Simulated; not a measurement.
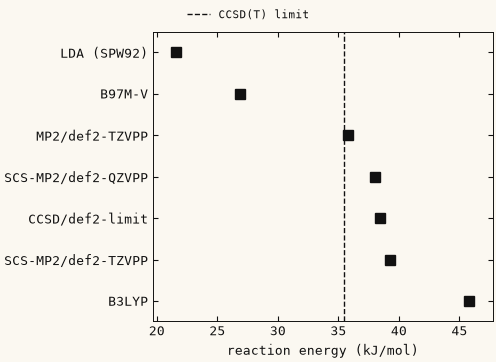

Electronic reaction energy of C₂H₇AlSe (C[CH2][AlH][SeH]) + CH₇AlSi ([AlH2][CH2][SiH3]) → CH₇AlSeSi ([AlH2][CH2][SiH2][SeH]) + C₂H₇Al (C[CH2][AlH2]) (SMILES in brackets) at several levels (functionals in def2-TZVPP unless a basis is named), isolated molecules at PBE0-D4 triple-zeta geometries, minima by their frequencies, no zero-point or thermal terms. The line is frozen-core CCSD(T) at the basis limit (MP2 extrapolated from triple and quadruple zeta, plus CCSD(T) less MP2 in a smaller set). No dispersion term is added to B3LYP. The distance of MP2/def2-TZVPP, SCS-MP2/def2-QZVPP and SCS-MP2/def2-TZVPP to the limit includes basis error.

What do zero-point energy and temperature add?

Zero-point change −2.4 kJ/mol; at 298.15 K and 1 bar the CCSD(T) limit plus thermal terms gives an enthalpy of reaction of 31.7 and a free energy of 38.1 kJ/mol (harmonic PBE0-D4 modes, ideal gas).

Give the values.

```csv
level,kJ/mol,less CCSD(T) limit
LDA (SPW92),21.6,−13.8
B97M-V,26.9,−8.6
MP2/def2-TZVPP,35.8,0.4
SCS-MP2/def2-QZVPP,38.1,2.6
CCSD/def2-limit,38.4,3.0
SCS-MP2/def2-TZVPP,39.2,3.8
B3LYP,45.8,10.4
CCSD(T) limit,35.4,0.0
```

Known limits of this run: no scalar relativity up to krypton; outer-core shells are correlated without core-valence functions, which makes the correlated values less sure; one conformer of each flexible molecule.
